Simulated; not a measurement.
## Nudged elastic band of BHClF₃

- system: BHClF₃
- method: RKS B3LYP-D4/def2-SVP

It belongs to a series of runs on one base structure; here: band between the two ends.

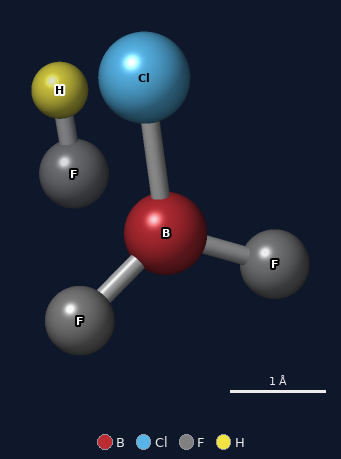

Figure 1. The starting structure (ball-and-stick view, seen at an oblique angle). Bond lengths as drawn: B–Cl 1.78 Å, B–F 1.31 Å and F–H 0.93 Å.

### Input
```yaml
crystal:
  periodic: [false, false, false]
  atoms:
    - { symbol: B, position_ang: [-0.002213, 0.236356, 0.108044] }
    - { symbol: Cl, position_ang: [-0.010672, 0.63029, 1.842422] }
    - { symbol: F, position_ang: [1.135622, 0.228638, -0.544876] }
    - { symbol: F, position_ang: [-1.140523, 0.156185, -0.539502] }
    - { symbol: F, position_ang: [0.069961, -2.054682, 0.581265] }
    - { symbol: H, position_ang: [0.068125, -1.925984, 1.503348] }
basis:
  gaussian: { orbitals: def2-SVP }
hamiltonian:
  xc: b3lyp
  dispersion: d4
neb:
  order_check: false
  images: 5
  f_tol: 0.05
  max_iterations: 60
  final_atoms:
    - { symbol: B, position_ang: [0.01456466, -0.36225823, -0.4739587] }
    - { symbol: Cl, position_ang: [0.00925667, 0.0240502, 2.52437429] }
    - { symbol: F, position_ang: [1.1344541, 0.29098917, -0.68322413] }
    - { symbol: F, position_ang: [-1.14412523, 0.22072906, -0.67939907] }
    - { symbol: F, position_ang: [0.05459446, -1.6412204, -0.14514769] }
    - { symbol: H, position_ang: [0.05155534, -1.26148679, 2.4080563] }
  initial_path:
    images:
      - { positions_ang: [[-0.002213, 0.236356, 0.108044], [-0.010672, 0.63029, 1.842422], [1.135622, 0.228638, -0.544876], [-1.140523, 0.156185, -0.539502], [0.069961, -2.054682, 0.581265], [0.068125, -1.925984, 1.503348]] }
      - { positions_ang: [[-0.00219231, 0.16087515, 0.07518004], [-0.00785061, 0.40835419, 1.96794304], [1.13739905, 0.16206435, -0.5800064], [-1.142089, 0.11013835, -0.57651787], [0.07092116, -1.88172905, 0.55036989], [0.06411171, -1.68889999, 1.5137323]] }
      - { positions_ang: [[-0.00217161, 0.08539431, 0.04231609], [-0.00502922, 0.18641838, 2.09346408], [1.13917609, 0.09549071, -0.61513679], [-1.14365499, 0.0640917, -0.61353374], [0.07188132, -1.70877611, 0.51947477], [0.06009842, -1.45181599, 1.5241166]] }
      - { positions_ang: [[-0.00215092, 0.00991346, 0.00945213], [-0.00220783, -0.03551743, 2.21898512], [1.14095314, 0.02891706, -0.65026719], [-1.14522099, 0.01804505, -0.65054962], [0.07284148, -1.53582316, 0.48857966], [0.05608513, -1.21473198, 1.5345009]] }
      - { positions_ang: [[0.00342094, -0.11414377, -0.15168482], [0.00161367, -0.01566155, 2.32078151], [1.13878679, 0.11627443, -0.66125284], [-1.14485574, 0.08560639, -0.6601661], [0.06675914, -1.57095557, 0.27733721], [0.0545752, -1.23031692, 1.82568604]] }
      - { positions_ang: [[0.0089928, -0.238201, -0.31282176], [0.00543517, 0.00419432, 2.4225779], [1.13662045, 0.2036318, -0.67223848], [-1.14449048, 0.15316772, -0.66978258], [0.0606768, -1.60608799, 0.06609476], [0.05306527, -1.24590186, 2.11687117]] }
      - { positions_ang: [[0.01456466, -0.36225823, -0.4739587], [0.00925667, 0.0240502, 2.52437429], [1.1344541, 0.29098917, -0.68322413], [-1.14412523, 0.22072906, -0.67939907], [0.05459446, -1.6412204, -0.14514769], [0.05155534, -1.26148679, 2.4080563]] }
```

Machine: 1 thread of Arm Neoverse V2, 24 GiB of memory available, shared host.

Launched with:
```bash
dft run input.yaml --threads 1 --pin off --max-ram 2048MiB --backend cpu --events-out ev --progress --plain --runs-dir out
```

### Output
```
Engine: dft, aarch64-unknown-linux-gnu
Functional definition: B3LYP
  parameter a0 = 0.2
  parameter ax = 0.72
  parameter ac = 0.81
  exchange = (1 - a0 - ax)*slater_x + ax*b88_x + a0*exact_x
  correlation = (1 - ac)*vwn_rpa_c + ac*lyp_c
812 factors; integrals over basis functions are off by at most 3.8e-4 eV
mean field evaluation 1: about -21356.9048 eV, gradient 4.5e1 eV
mean field evaluation 2: about -21353.7273 eV, gradient 6.6e1 eV
mean field evaluation 4: about -21359.8558 eV, gradient 9.8e-1 eV
mean field evaluation 8: about -21359.9055 eV, gradient 5.1e-2 eV
mean field -21359.90549890 eV, -784.9620488208 hartree, gradient 3.8e-5 eV, S^2 0.000000; 0 other end points of the search recorded, 0 dependent functions left out
the calculation of the forces begins
reference -21359.90568350 eV, -784.9620556045 hartree; 25, 25 occupied and 54, 54 virtual orbitals, 812 factors
816 factors; integrals over basis functions are off by at most 8.9e-4 eV
mean field evaluation 16: about -21355.5210 eV, gradient 6.0e1 eV
mean field -21360.65353948 eV, -784.9895388048 hartree, gradient 3.9e-6 eV, S^2 0.000000; 0 other end points of the search recorded, 0 dependent functions left out
[... from here on the field's lines of each further geometry are left out, up to the last ...]
NEB iter   1: max|band force component| = 5.716e0 eV/Å  barrier→ = 1.9540 eV  barrier← = 2.6855 eV  Δτ_max = 0.2000 Å  (177 SCF iters)
NEB iter   2: max|band force component| = 2.952e0 eV/Å  barrier→ = 0.6424 eV  barrier← = 1.3739 eV  Δτ_max = 0.1786 Å  (173 SCF iters)
NEB iter   3: max|band force component| = 4.553e0 eV/Å  barrier→ = 0.5508 eV  barrier← = 1.2823 eV  Δτ_max = 0.0925 Å  (155 SCF iters)
NEB iter   4: max|band force component| = 1.392e0 eV/Å  barrier→ = 0.4264 eV  barrier← = 1.1578 eV  Δτ_max = 0.1697 Å  (145 SCF iters)
NEB iter   5: max|band force component| = 1.051e0 eV/Å  barrier→ = 0.3695 eV  barrier← = 1.1009 eV  Δτ_max = 0.0849 Å  (143 SCF iters)
NEB iter   6: max|band force component| = 1.189e0 eV/Å  barrier→ = 0.3550 eV  barrier← = 1.0864 eV  Δτ_max = 0.0428 Å  (137 SCF iters)
NEB iter   7: max|band force component| = 5.245e-1 eV/Å  barrier→ = 0.3509 eV  barrier← = 1.0823 eV  CI = image 2  Δτ_max = 0.0879 Å  (143 SCF iters)
NEB iter   8: max|band force component| = 6.294e-1 eV/Å  barrier→ = 0.4666 eV  barrier← = 1.1980 eV  CI = image 2  Δτ_max = 0.0433 Å  (145 SCF iters)
NEB iter   9: max|band force component| = 2.083e-1 eV/Å  barrier→ = 0.4820 eV  barrier← = 1.2135 eV  CI = image 2  Δτ_max = 0.0169 Å  (149 SCF iters)
NEB iter  10: max|band force component| = 7.576e-2 eV/Å  barrier→ = 0.4805 eV  barrier← = 1.2120 eV  CI = image 2  Δτ_max = 0.0054 Å  (146 SCF iters)
the calculation of the forces begins
reference -21360.62290265 eV, -784.9884129221 hartree; 25, 25 occupied and 54, 54 virtual orbitals, 814 factors
813 factors; integrals over basis functions are off by at most 1.2e-3 eV
mean field -21359.42633647 eV, -784.9444399262 hartree, gradient 1.6e-5 eV, S^2 0.000000; 1 other end points of the search recorded, 0 dependent functions left out
the calculation of the forces begins
reference -21359.42651893 eV, -784.9444466312 hartree; 25, 25 occupied and 54, 54 virtual orbitals, 813 factors
NEB iter  11: max|band force component| = 4.338e-2 eV/Å  barrier→ = 0.4803 eV  barrier← = 1.2118 eV  CI = image 2  Δτ_max = 0.0000 Å  (239 SCF iters)
```

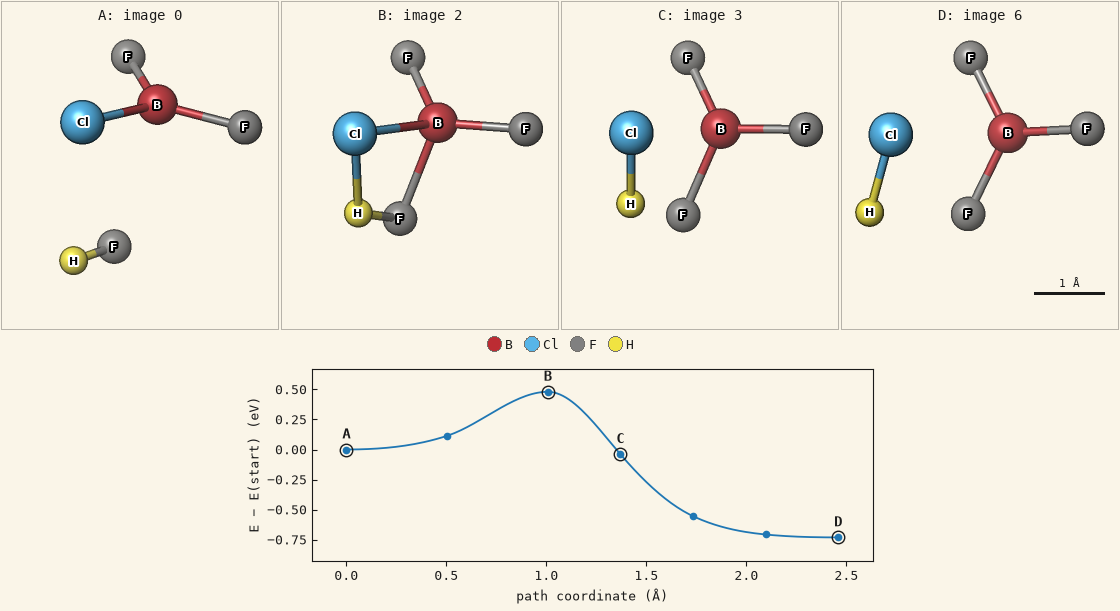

Figure 2. Images of the last band (counted from 0; ball-and-stick, seen at a tilt) above the energy along the path; the line is a cubic interpolation that uses the forces. The highest image is number 2, 0.480 eV above the start and 1.212 eV above the end (the climbing image); the end lies 0.731 eV below the start. The path is 2.46 Å long. The band converged in 11 iterations.

```
Total energy: -21359.59398835 eV, -784.9506010191 hartree
Atom 0 at     0.009985    -0.202038     0.036178 Å, force     0.027607     0.006071     0.039160 eV/Å
Atom 1 at     0.003010     0.213120     2.033136 Å, force    -0.000968    -0.010723    -0.023850 eV/Å
Atom 2 at     1.150363     0.157454    -0.523625 Å, force    -0.005539     0.008003    -0.009250 eV/Å
Atom 3 at    -1.149115     0.094682    -0.521111 Å, force    -0.002986    -0.010752    -0.001044 eV/Å
Atom 4 at     0.056573    -1.704498     0.428027 Å, force    -0.013256    -0.006019    -0.013081 eV/Å
Atom 5 at     0.049484    -1.287919     1.498097 Å, force    -0.004858     0.013420     0.008064 eV/Å
Dipole moment:     0.006386    -0.223095     0.249418 e Å
this run last wrote the band of iteration 11 to [file]
```

### The last band as extended XYZ (Å, eV, eV/Å)
```
6
Properties=species:S:1:pos:R:3:forces:R:3 image=0 energy=-21360.07416
B    -0.0022    0.2364    0.1080   -0.0074   0.0035   0.0191
Cl   -0.0107    0.6303    1.8424    0.0002  -0.0004  -0.0061
F     1.1356    0.2286   -0.5449    0.0062   0.0005  -0.0089
F    -1.1405    0.1562   -0.5395    0.0001   0.0018  -0.0057
F     0.0700   -2.0547    0.5813    0.0009  -0.0052  -0.0063
H     0.0681   -1.9260    1.5033   -0.0001  -0.0002   0.0080
6
Properties=species:S:1:pos:R:3:forces:R:3 image=1 energy=-21359.96029
B     0.0032    0.0374    0.1210   -0.0050   0.2755   0.1330
Cl   -0.0052    0.4263    1.9146   -0.0073   0.2194  -0.1414
F     1.1436    0.1646   -0.5232   -0.0109   0.0076  -0.0097
F    -1.1447    0.0965   -0.5195    0.0101   0.0033  -0.0074
F     0.0634   -1.8666    0.5238    0.0045  -0.1602   0.1208
H     0.0599   -1.5875    1.4341    0.0086  -0.3457  -0.0953
6
Properties=species:S:1:pos:R:3:forces:R:3 image=2 energy=-21359.59381
B     0.0100   -0.2020    0.0362    0.0276   0.0061   0.0392
Cl    0.0030    0.2131    2.0331   -0.0010  -0.0107  -0.0238
F     1.1504    0.1575   -0.5236   -0.0055   0.0080  -0.0092
F    -1.1491    0.0947   -0.5211   -0.0030  -0.0108  -0.0010
F     0.0566   -1.7045    0.4280   -0.0133  -0.0060  -0.0131
H     0.0495   -1.2879    1.4981   -0.0049   0.0134   0.0081
6
Properties=species:S:1:pos:R:3:forces:R:3 image=3 energy=-21360.11303
B     0.0139   -0.3314   -0.0998    0.0341  -0.7909  -0.7343
Cl    0.0084    0.1342    2.1353    0.0150  -0.3975   0.5383
F     1.1525    0.1786   -0.5193   -0.0116   0.1238  -0.0124
F    -1.1496    0.1219   -0.5159    0.0014   0.1125  -0.0065
F     0.0501   -1.6822    0.2681   -0.0171   0.1338  -0.8549
H     0.0451   -1.1503    1.6822   -0.0217   0.8182   1.0698
6
Properties=species:S:1:pos:R:3:forces:R:3 image=4 energy=-21360.62835
B     0.0159   -0.3918   -0.2666    0.0116  -0.1657  -0.3782
Cl    0.0061    0.0936    2.3233    0.0017  -0.0115   0.3936
F     1.1450    0.2194   -0.5364   -0.0126   0.0365  -0.0730
F    -1.1461    0.1542   -0.5358    0.0079   0.0326  -0.0704
F     0.0536   -1.6808    0.0976   -0.0054  -0.0072  -0.3247
H     0.0458   -1.1238    1.8687   -0.0032   0.1153   0.4528
6
Properties=species:S:1:pos:R:3:forces:R:3 image=5 energy=-21360.78127
B     0.0150   -0.3850   -0.3905    0.0150   0.0002  -0.0549
Cl    0.0068    0.0525    2.4912    0.0004  -0.0009   0.0744
F     1.1386    0.2565   -0.6080   -0.0037   0.0108  -0.0420
F    -1.1440    0.1902   -0.6067   -0.0022   0.0024  -0.0395
F     0.0540   -1.6635   -0.0404   -0.0099   0.0013  -0.0562
H     0.0499   -1.1799    2.1050    0.0003  -0.0137   0.1182
6
Properties=species:S:1:pos:R:3:forces:R:3 image=6 energy=-21360.80558
B     0.0146   -0.3623   -0.4740    0.0008  -0.0098   0.0003
Cl    0.0093    0.0240    2.5244    0.0000   0.0022   0.0000
F     1.1345    0.2910   -0.6832    0.0025   0.0029  -0.0001
F    -1.1441    0.2207   -0.6794   -0.0030   0.0028   0.0001
F     0.0546   -1.6412   -0.1451   -0.0002   0.0037  -0.0029
H     0.0516   -1.2615    2.4081   -0.0001  -0.0018   0.0025
```

### Key numbers

- outcome: converged
- highest image above the start: 0.480 eV
- highest image above the end: 1.212 eV
- wall time: 2.2 min
- peak memory: 0.15 GiB

### Notes

Whether the highest image is a saddle point, and of what order, was not checked.
